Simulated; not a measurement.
# CH$_{6}$FNO$_{2}$Si: what the fields show

Input

```
crystal:
  periodic: [false, false, false]
  atoms:
    - { symbol: O, position_ang: [-1.1782, -1.1833, -0.8314] }
    - { symbol: C, position_ang: [-0.6406, -0.7895, 0.3657] }
    - { symbol: O, position_ang: [0.3792, -1.6464, 0.6471] }
    - { symbol: F, position_ang: [-1.4899, -1.0097, 1.3164] }
    - { symbol: "N", position_ang: [-0.2942, 0.575, 0.4105] }
    - { symbol: Si, position_ang: [0.9748, 1.3663, -0.3549] }
    - { symbol: H, position_ang: [-0.4875, -0.9951, -1.4779] }
    - { symbol: H, position_ang: [0.0386, -2.1895, 1.3328] }
    - { symbol: H, position_ang: [-1.1584, 1.0996, 0.3157] }
    - { symbol: H, position_ang: [0.8078, 2.8072, -0.1306] }
    - { symbol: H, position_ang: [0.8411, 1.02, -1.7698] }
    - { symbol: H, position_ang: [2.2844, 0.8901, 0.2103] }
basis:
  gaussian: { orbitals: "6-31G" }
hamiltonian:
  xc: pbe
  dispersion: d4
relax:
  f_tol: 0.015
  max_steps: 40
output:
  orbitals: {}
```

Run with:

```sh
dft run input.yaml --threads 1 --pin off --max-ram 2048MiB --backend cpu --events-out ev --progress --plain --runs-dir out
```

The fields are those of the relaxed geometry.

The calculation used an electronic-structure code, RKS PBE-D4/6-31G.

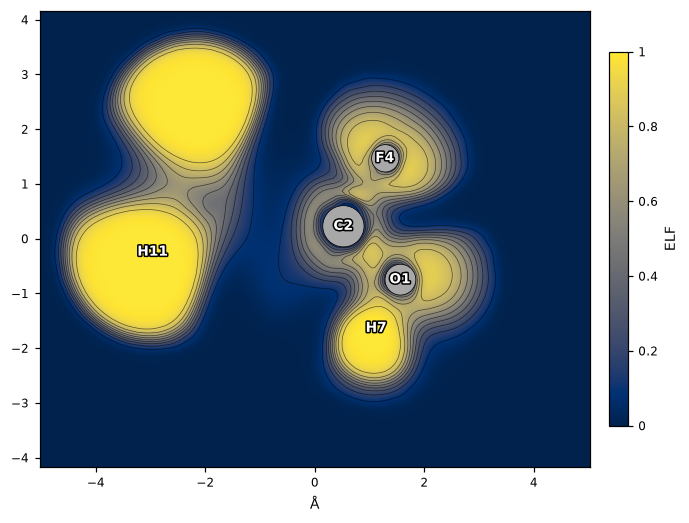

Figure 1. Electron localisation function on the plane of atoms O1, C2 and F4. Grey discs cover the atomic cores.

### Describe what can be read from this map.

- The section cuts through O, C, F and H sites.
- C–O (1.43 Å): the ELF peaks at about 0.85 between the atoms; a shared but strongly polarised pair.
- C–F (1.46 Å): the ELF peaks at about 0.80 between the atoms: a shared but strongly polarised pair.
- O–H (0.99 Å): the ELF climbs to about 1 towards the hydrogen, as it does in any bond to H; a covalent bond by its length.
- The ELF also peaks beside O1 and F4, away from the bonds: lone-pair regions.

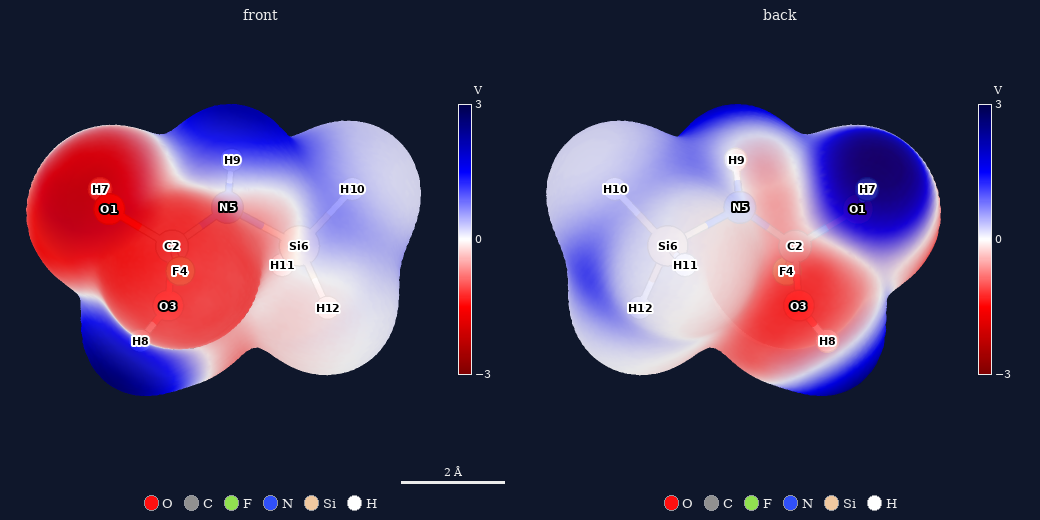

Figure 2. The electrostatic potential painted on the density surface at 0.002 e/bohr³, seen from the front and from behind; red is negative and blue positive.

### Describe the electrostatic potential map.

The most negative region (about −1.8 V) lies over O1, the most positive (about +2.6 V) over H7 and H8. O1 is a likely acceptor of a hydrogen bond.

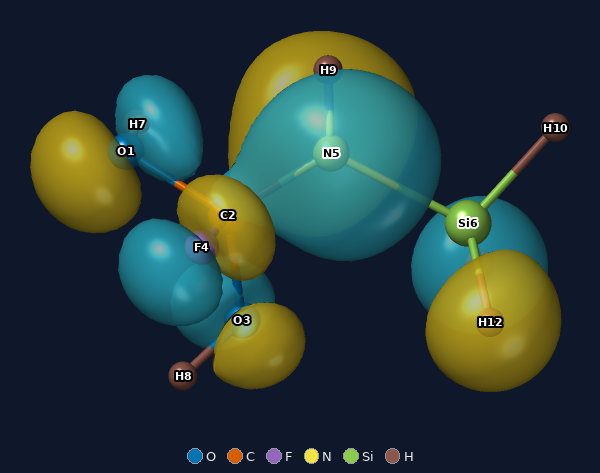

Figure 3. The HOMO at ±0.08 Å⁻³ᐟ² (yellow and cyan are the two phases), seen across its widest extent.

### Where does this orbital lie, and at what energy?

By Hirshfeld shares it lies mainly on N5 (about 55 %), F4 (about 10 %) and O1 (about 10 %); largely a combination of lone pairs on N5, F4 and O1. Its energy is −6.04 eV.

Cost: the PBE-D4/6-31G relaxation behind this (12 atoms in its input) took 4 min of wall time on one thread (processor not recorded). The program was a development build.
